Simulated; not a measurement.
# Hafnium, beta-Sn type under PBEsol: from relaxation to bulk modulus, part 2 of 2

Aim: take hafnium in the beta-Sn type structure, relax it, solve it on a dense k-mesh, then scale the cell to 7 volumes from 88 to 112 % of the relaxed one and try a fit of the equation of state. Spin polarisation is left out. The k-meshes are 12×12×8 for the relaxation; 20×20×19 for the dense run; 14×14×13 for the volumes.

DFT, PBEsol, plane waves (420 eV) with PAW, scalar-relativistic.

### 4 Equation of state: 88 %

File input.yaml:

```yaml
crystal:
  lattice:
    - [-3.4771783417, 3.4757342418, 1.4762547479]
    - [3.4757342418, -3.4771783417, 1.4762547479]
    - [1.8396316407, 1.8396316407, -1.4788996196]
  atoms:
    - { symbol: Hf, position: [0.9999140881, 8.59119e-05, 0.0] }
    - { symbol: Hf, position: [0.7500859119, 0.2499140881, 0.5] }
hamiltonian:
  xc: pbesol
  pseudopotentials:
    kind: paw
    paw:
      Hf: "pseudopotentials/Hf.paw"
basis:
  ecutwfc: 420
  fft_grid_basis: typed
kpoints:
  mp_grid: { grid: [14, 14, 13], shift: [0, 0, 0] }
magnetization:
  spin_polarized: false
scf:
  occupations: { method: fermi_dirac, width: 0.1 }
  lower_state_search: "off"
output:
  stress: true
```

The program printed, cut to the lines that bear on the results:

```text
Warning: <dir> the record states the generating functional pbe (its physics header spells it `PBE`), which answers neither for hamiltonian.xc's functional nor for the pbesol family's — results may be inconsistent (PPs are generated against a specific XC)
Warning: RAYON_NUM_THREADS=2 ignored (pool sized by the plan → 2); use --threads N
[...]
Pseudopotentials: kind: paw
Pseudopotential: Hf, paw, valence charge 26, recommended cutoff 420 eV (normal), <dir>
Functional definition: PBEsol
[...]
Crystal: 2 atoms, lattice volume = 37.750 Å³
Basis set: ecut = 420 eV, 721 PW (Γ)
Bands: 32, of which v1, the nominal top of the filled ones, is band 26 counted from 1 (25 counted from 0)
Symmetry: 4 space group operations
Space group: C2/c (ITA 15), of the structure as read, at distance tolerance 3.4e-5 Å
k-points: 687 of 2548
[...]
SCF iter   1: F=—  HF=-31195.567885 eV  |F-HF|=—  |Δ(HF+E_count)|=         —  Δρ=6.74e-3  dr2=1.40e-2  ethr=1.77e-3  ⟨swp⟩=5.7  Hψ=77227  notcnv=0
[...]
SCF iter   7: F=-31195.564660 eV  HF=-31195.564660 eV  |F-HF|=2.07e-8  |Δ(HF+E_count)|=   1.30e-9  Δρ=3.46e-6  dr2=3.79e-9  ethr=9.56e-11  ⟨swp⟩=5.3  Hψ=94220  notcnv=0
[...]
SCF converged after 7 iterations
Free energy (F): -31195.564660 eV
[...]
E sigma→0 (E₀):  -31195.521012 eV
Entropy (-TS):   -0.087296 eV (-43.648 meV/atom)
Fermi energy:    23.437412 eV
[...]
--- Stress (GPa, compression-positive) ---
       16.874909      -0.100905       0.060894
       -0.100905      16.874909       0.060894
        0.060894       0.060894      16.371307
  P = ⅓ Tr σ = 16.7070 GPa (167.070 kbar)
```

Run time: 13 s. Hardware: 2 threads of Intel Xeon 6975P-C (Granite Rapids), shared host; peak memory 0.86 GiB.

### 5 Equation of state: 92 %

input.yaml: that of step 4 with these lines changed.

```diff
@@ -2,5 +2,5 @@
   lattice:
-    - [-3.4771783417, 3.4757342418, 1.4762547479]
-    - [3.4757342418, -3.4771783417, 1.4762547479]
-    - [1.8396316407, 1.8396316407, -1.4788996196]
+    - [-3.5290841784, 3.5276185216, 1.4982916498]
+    - [3.5276185216, -3.5290841784, 1.4982916498]
+    - [1.8670928779, 1.8670928779, -1.5009760029]
   atoms:
```

The program printed, cut to the lines that bear on the results:

```text
Warning: <dir> the record states the generating functional pbe (its physics header spells it `PBE`), which answers neither for hamiltonian.xc's functional nor for the pbesol family's — results may be inconsistent (PPs are generated against a specific XC)
Warning: RAYON_NUM_THREADS=2 ignored (pool sized by the plan → 2); use --threads N
[...]
[... 3 set-up lines as earlier in the session ...]
[...]
Crystal: 2 atoms, lattice volume = 39.466 Å³
Basis set: ecut = 420 eV, 781 PW (Γ)
Bands: 32, of which v1, the nominal top of the filled ones, is band 26 counted from 1 (25 counted from 0)
[... 2 set-up lines as earlier in the session ...]
k-points: 687 of 2548
[...]
SCF iter   1: F=—  HF=-31195.710235 eV  |F-HF|=—  |Δ(HF+E_count)|=         —  Δρ=6.33e-3  dr2=1.30e-2  ethr=1.77e-3  ⟨swp⟩=5.6  Hψ=75994  notcnv=0
[...]
SCF iter   7: F=-31195.707032 eV  HF=-31195.707032 eV  |F-HF|=1.43e-8  |Δ(HF+E_count)|=   1.36e-8  Δρ=3.17e-6  dr2=3.45e-9  ethr=9.26e-11  ⟨swp⟩=5.2  Hψ=94007  notcnv=0
[...]
SCF converged after 7 iterations
Free energy (F): -31195.707032 eV
[...]
E sigma→0 (E₀):  -31195.659991 eV
Entropy (-TS):   -0.094081 eV (-47.040 meV/atom)
Fermi energy:    22.340534 eV
[...]
--- Stress (GPa, compression-positive) ---
       10.206211      -0.085226       0.052698
       -0.085226      10.206211       0.052698
        0.052698       0.052698       9.849792
  P = ⅓ Tr σ = 10.0874 GPa (100.874 kbar)
```

Wall time 14 s (2 threads of Intel Xeon 6975P-C (Granite Rapids), shared host); peak memory 0.88 GiB.

### 6 Equation of state: 96 %

input.yaml: that of step 5 with these lines changed.

```diff
@@ -2,5 +2,5 @@
   lattice:
-    - [-3.5290841784, 3.5276185216, 1.4982916498]
-    - [3.5276185216, -3.5290841784, 1.4982916498]
-    - [1.8670928779, 1.8670928779, -1.5009760029]
+    - [-3.579506479, 3.5780198814, 1.5196987084]
+    - [3.5780198814, -3.579506479, 1.5196987084]
+    - [1.8937692374, 1.8937692374, -1.5224214146]
   atoms:
@@ -26 +26,5 @@
   stress: true
+  write_density: true
+  write_potential: true
+  elf: true
+  volumetric_format: npy
```

The program printed, cut to the lines that bear on the results:

```text
Warning: <dir> the record states the generating functional pbe (its physics header spells it `PBE`), which answers neither for hamiltonian.xc's functional nor for the pbesol family's — results may be inconsistent (PPs are generated against a specific XC)
Warning: RAYON_NUM_THREADS=2 ignored (pool sized by the plan → 2); use --threads N
[...]
[... 3 set-up lines as earlier in the session ...]
[...]
Crystal: 2 atoms, lattice volume = 41.182 Å³
Basis set: ecut = 420 eV, 797 PW (Γ)
Bands: 32, of which v1, the nominal top of the filled ones, is band 26 counted from 1 (25 counted from 0)
[... 2 set-up lines as earlier in the session ...]
k-points: 687 of 2548
[...]
SCF iter   1: F=—  HF=-31195.787627 eV  |F-HF|=—  |Δ(HF+E_count)|=         —  Δρ=5.90e-3  dr2=1.19e-2  ethr=1.77e-3  ⟨swp⟩=5.4  Hψ=74876  notcnv=0
[...]
SCF iter   7: F=-31195.784734 eV  HF=-31195.784734 eV  |F-HF|=7.06e-9  |Δ(HF+E_count)|=   1.52e-8  Δρ=2.72e-6  dr2=2.94e-9  ethr=8.68e-11  ⟨swp⟩=9.3  Hψ=165023  notcnv=0
[...]
SCF converged after 7 iterations
Free energy (F): -31195.784734 eV
[...]
E sigma→0 (E₀):  -31195.734328 eV
Entropy (-TS):   -0.100812 eV (-50.406 meV/atom)
Fermi energy:    21.330865 eV
[...]
--- Stress (GPa, compression-positive) ---
        4.664741      -0.075066       0.044391
       -0.075066       4.664741       0.044391
        0.044391       0.044391       4.443100
  P = ⅓ Tr σ = 4.5909 GPa (45.909 kbar)
--- Band table (eV; the first three rows and the last of 687) ---
[...]
```

Run time: 24 s. Hardware: 2 threads of Intel Xeon 6975P-C (Granite Rapids), shared host; peak memory 0.88 GiB.

### 7 Equation of state: 100 %

input.yaml: that of step 6 with these lines changed.

```diff
@@ -2,5 +2,5 @@
   lattice:
-    - [-3.579506479, 3.5780198814, 1.5196987084]
-    - [3.5780198814, -3.579506479, 1.5196987084]
-    - [1.8937692374, 1.8937692374, -1.5224214146]
+    - [-3.6285469083, 3.6270399438, 1.5405190862]
+    - [3.6270399438, -3.6285469083, 1.5405190862]
+    - [1.9197145059, 1.9197145059, -1.5432790944]
   atoms:
@@ -26,5 +26 @@
   stress: true
-  write_density: true
-  write_potential: true
-  elf: true
-  volumetric_format: npy
```

The program printed, cut to the lines that bear on the results:

```text
Warning: <dir> the record states the generating functional pbe (its physics header spells it `PBE`), which answers neither for hamiltonian.xc's functional nor for the pbesol family's — results may be inconsistent (PPs are generated against a specific XC)
Warning: RAYON_NUM_THREADS=2 ignored (pool sized by the plan → 2); use --threads N
[...]
[... 3 set-up lines as earlier in the session ...]
[...]
Crystal: 2 atoms, lattice volume = 42.898 Å³
Basis set: ecut = 420 eV, 825 PW (Γ)
Bands: 32, of which v1, the nominal top of the filled ones, is band 26 counted from 1 (25 counted from 0)
[... 2 set-up lines as earlier in the session ...]
k-points: 687 of 2548
[...]
SCF iter   1: F=—  HF=-31195.811208 eV  |F-HF|=—  |Δ(HF+E_count)|=         —  Δρ=5.55e-3  dr2=1.10e-2  ethr=1.77e-3  ⟨swp⟩=4.8  Hψ=73338  notcnv=0
[...]
SCF iter   6: F=-31195.808612 eV  HF=-31195.808612 eV  |F-HF|=2.65e-8  |Δ(HF+E_count)|=   1.07e-8  Δρ=1.23e-5  dr2=4.50e-8  ethr=1.92e-10  ⟨swp⟩=4.4  Hψ=107823  notcnv=0
[...]
SCF converged after 6 iterations
Free energy (F): -31195.808612 eV
[...]
E sigma→0 (E₀):  -31195.754976 eV
Entropy (-TS):   -0.107271 eV (-53.635 meV/atom)
Fermi energy:    20.398098 eV
[...]
--- Stress (GPa, compression-positive) ---
        0.036817      -0.076158       0.038470
       -0.076158       0.036817       0.038470
        0.038470       0.038470      -0.061280
  P = ⅓ Tr σ = 0.0041 GPa (0.041 kbar)
```

Wall time 12 s (2 threads of Intel Xeon 6975P-C (Granite Rapids), shared host); peak memory 0.93 GiB.

### 8 Equation of state: 104 %

input.yaml: that of step 7 with these lines changed.

```diff
@@ -2,5 +2,5 @@
   lattice:
-    - [-3.6285469083, 3.6270399438, 1.5405190862]
-    - [3.6270399438, -3.6285469083, 1.5405190862]
-    - [1.9197145059, 1.9197145059, -1.5432790944]
+    - [-3.6762964223, 3.6747696271, 1.5607913989]
+    - [3.6747696271, -3.6762964223, 1.5607913989]
+    - [1.9449768043, 1.9449768043, -1.5635877272]
   atoms:
```

The program printed, cut to the lines that bear on the results:

```text
Warning: <dir> the record states the generating functional pbe (its physics header spells it `PBE`), which answers neither for hamiltonian.xc's functional nor for the pbesol family's — results may be inconsistent (PPs are generated against a specific XC)
Warning: RAYON_NUM_THREADS=2 ignored (pool sized by the plan → 2); use --threads N
[...]
[... 3 set-up lines as earlier in the session ...]
[...]
Crystal: 2 atoms, lattice volume = 44.614 Å³
Basis set: ecut = 420 eV, 869 PW (Γ)
Bands: 32, of which v1, the nominal top of the filled ones, is band 26 counted from 1 (25 counted from 0)
[... 2 set-up lines as earlier in the session ...]
k-points: 687 of 2548
[...]
SCF iter   1: F=—  HF=-31195.789845 eV  |F-HF|=—  |Δ(HF+E_count)|=         —  Δρ=5.25e-3  dr2=1.04e-2  ethr=1.77e-3  ⟨swp⟩=4.4  Hψ=72607  notcnv=0
[...]
SCF iter   6: F=-31195.787469 eV  HF=-31195.787469 eV  |F-HF|=2.70e-9  |Δ(HF+E_count)|=   6.23e-7  Δρ=1.34e-5  dr2=5.61e-8  ethr=1.92e-10  ⟨swp⟩=3.9  Hψ=110189  notcnv=0
[...]
SCF converged after 6 iterations
Free energy (F): -31195.787469 eV
[...]
E sigma→0 (E₀):  -31195.730809 eV
Entropy (-TS):   -0.113319 eV (-56.660 meV/atom)
Fermi energy:    19.533810 eV
[...]
--- Stress (GPa, compression-positive) ---
       -3.846848      -0.090355       0.035463
       -0.090355      -3.846848       0.035463
        0.035463       0.035463      -3.829163
  P = ⅓ Tr σ = -3.8410 GPa (-38.410 kbar)
```

It took 12 s on 2 threads of Intel Xeon 6975P-C (Granite Rapids), shared host; peak memory 0.94 GiB.

### 9 Equation of state: 108 %

input.yaml: that of step 8 with these lines changed.

```diff
@@ -2,5 +2,5 @@
   lattice:
-    - [-3.6762964223, 3.6747696271, 1.5607913989]
-    - [3.6747696271, -3.6762964223, 1.5607913989]
-    - [1.9449768043, 1.9449768043, -1.5635877272]
+    - [-3.7228367607, 3.7212906369, 1.5805503496]
+    - [3.7212906369, -3.7228367607, 1.5805503496]
+    - [1.9695993777, 1.9695993777, -1.5833820782]
   atoms:
@@ -26 +26,5 @@
   stress: true
+  write_density: true
+  write_potential: true
+  elf: true
+  volumetric_format: npy
```

The program printed, cut to the lines that bear on the results:

```text
Warning: <dir> the record states the generating functional pbe (its physics header spells it `PBE`), which answers neither for hamiltonian.xc's functional nor for the pbesol family's — results may be inconsistent (PPs are generated against a specific XC)
Warning: RAYON_NUM_THREADS=2 ignored (pool sized by the plan → 2); use --threads N
[...]
[... 3 set-up lines as earlier in the session ...]
[...]
Crystal: 2 atoms, lattice volume = 46.330 Å³
Basis set: ecut = 420 eV, 909 PW (Γ)
Bands: 32, of which v1, the nominal top of the filled ones, is band 26 counted from 1 (25 counted from 0)
[... 1 set-up line as earlier in the session ...]
Space group: C2/c (ITA 15), of the structure as read, at distance tolerance 3.6e-5 Å
k-points: 687 of 2548
[...]
SCF iter   1: F=—  HF=-31195.730667 eV  |F-HF|=—  |Δ(HF+E_count)|=         —  Δρ=4.94e-3  dr2=9.58e-3  ethr=1.77e-3  ⟨swp⟩=4.3  Hψ=72216  notcnv=0
[...]
SCF iter   6: F=-31195.728521 eV  HF=-31195.728521 eV  |F-HF|=9.14e-9  |Δ(HF+E_count)|=   3.14e-7  Δρ=1.36e-5  dr2=6.55e-8  ethr=1.92e-10  ⟨swp⟩=8.3  Hψ=173983  notcnv=0
[...]
SCF converged after 6 iterations
Free energy (F): -31195.728521 eV
[...]
E sigma→0 (E₀):  -31195.669048 eV
Entropy (-TS):   -0.118947 eV (-59.473 meV/atom)
Fermi energy:    18.730742 eV
[...]
--- Stress (GPa, compression-positive) ---
       -7.118343      -0.117587       0.034214
       -0.117587      -7.118343       0.034214
        0.034214       0.034214      -6.989247
  P = ⅓ Tr σ = -7.0753 GPa (-70.753 kbar)
--- Band table (eV; the first three rows and the last of 687) ---
[...]
```

It took 17 s on 2 threads of Intel Xeon 6975P-C (Granite Rapids), shared host; peak memory 0.95 GiB.

### 10 Equation of state: 112 %

input.yaml: that of step 9 with these lines changed.

```diff
@@ -2,5 +2,5 @@
   lattice:
-    - [-3.7228367607, 3.7212906369, 1.5805503496]
-    - [3.7212906369, -3.7228367607, 1.5805503496]
-    - [1.9695993777, 1.9695993777, -1.5833820782]
+    - [-3.7682416839, 3.7666767031, 1.5998272537]
+    - [3.7666767031, -3.7682416839, 1.5998272537]
+    - [1.9936212498, 1.9936212498, -1.602693519]
   atoms:
@@ -26,5 +26 @@
   stress: true
-  write_density: true
-  write_potential: true
-  elf: true
-  volumetric_format: npy
```

The program printed, cut to the lines that bear on the results:

```text
Warning: <dir> the record states the generating functional pbe (its physics header spells it `PBE`), which answers neither for hamiltonian.xc's functional nor for the pbesol family's — results may be inconsistent (PPs are generated against a specific XC)
Warning: RAYON_NUM_THREADS=2 ignored (pool sized by the plan → 2); use --threads N
[...]
[... 3 set-up lines as earlier in the session ...]
[...]
Crystal: 2 atoms, lattice volume = 48.046 Å³
Basis set: ecut = 420 eV, 953 PW (Γ)
Bands: 32, of which v1, the nominal top of the filled ones, is band 26 counted from 1 (25 counted from 0)
[... 2 set-up lines as earlier in the session ...]
k-points: 687 of 2548
[...]
SCF iter   1: F=—  HF=-31195.639556 eV  |F-HF|=—  |Δ(HF+E_count)|=         —  Δρ=4.65e-3  dr2=8.79e-3  ethr=1.77e-3  ⟨swp⟩=4.1  Hψ=71934  notcnv=0
[...]
SCF iter   6: F=-31195.637735 eV  HF=-31195.637735 eV  |F-HF|=1.47e-8  |Δ(HF+E_count)|=   2.61e-7  Δρ=1.37e-5  dr2=7.20e-8  ethr=1.92e-10  ⟨swp⟩=4.6  Hψ=103757  notcnv=0
[...]
SCF converged after 6 iterations
Free energy (F): -31195.637735 eV
[...]
E sigma→0 (E₀):  -31195.575627 eV
Entropy (-TS):   -0.124217 eV (-62.108 meV/atom)
Fermi energy:    17.982723 eV
[...]
--- Stress (GPa, compression-positive) ---
       -9.879868      -0.156122       0.033110
       -0.156122      -9.879868       0.033110
        0.033110       0.033110      -9.643985
  P = ⅓ Tr σ = -9.8012 GPa (-98.012 kbar)
```

It took 14 s on 2 threads of Intel Xeon 6975P-C (Granite Rapids), shared host; peak memory 0.96 GiB.

### 11 Energy and pressure against volume

The cell was scaled evenly, with its shape and the fractional positions fixed.

```csv
V (Å³/atom),E − E₀ (meV/atom),P from the stress (GPa),P from the fit (GPa)
18.875,117.1,16.71,16.36
19.733,47.6,10.09,9.78
20.591,10.4,4.59,4.29
21.449,0.1,0.00,-0.29
22.307,12.2,-3.84,-4.12
23.165,43.1,-7.08,-7.33
24.023,89.8,-9.80,-10.02
```

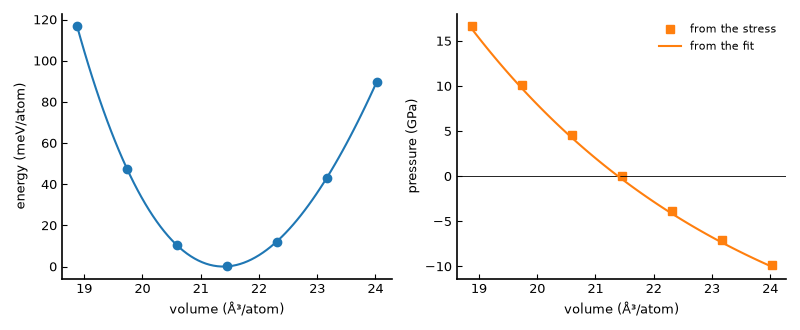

Energy and pressure against volume; the lines are the Birch-Murnaghan fit.

A third-order Birch-Murnaghan fit gives V₀ = 21.390 Å³/atom, B₀ = 106 GPa and B₀′ = 3.5; it misses no point by more than 0.04 meV/atom.

The fit is made to E(σ → 0), while the stress belongs to the free energy F; that is one source of the offset between the two pressures.

### 12 What came out

What follows sums up all 2 parts.

| quantity | value |
| --- | --- |
| space group (spins left aside) | Fddd (No. 70) |
| conventional cell | a = 3.081 Å, b = 5.428 Å, c = 10.261 Å |
| volume | 21.449 Å³/atom |
| shortest distance | 3.002 Å |
| gap on the mesh | none (levels filled in part) |
| relative to hcp | +147 meV/atom |
| highest ELF outside the cores | 0.59, 1.84 Å from the nearest atom |
| V₀, B₀, B₀′ | 21.390 Å³/atom, 106 GPa, 3.5 |

What this shows: The relaxation shrank the cell by 8.7 % in volume. The cell has left its prototype: it ends as Fddd. What follows belongs to that structure, not to the type named at the start. The mesh has less symmetry than the lattice, which may have let the distortion in. Against the reference form of hafnium (hcp, computed apart with the same settings) it stands 147 meV/atom higher. Levels at the Fermi energy are filled in part, as in a metal. B₀ comes out at 106 GPa; letting shape and positions relax at each volume could only lower it.
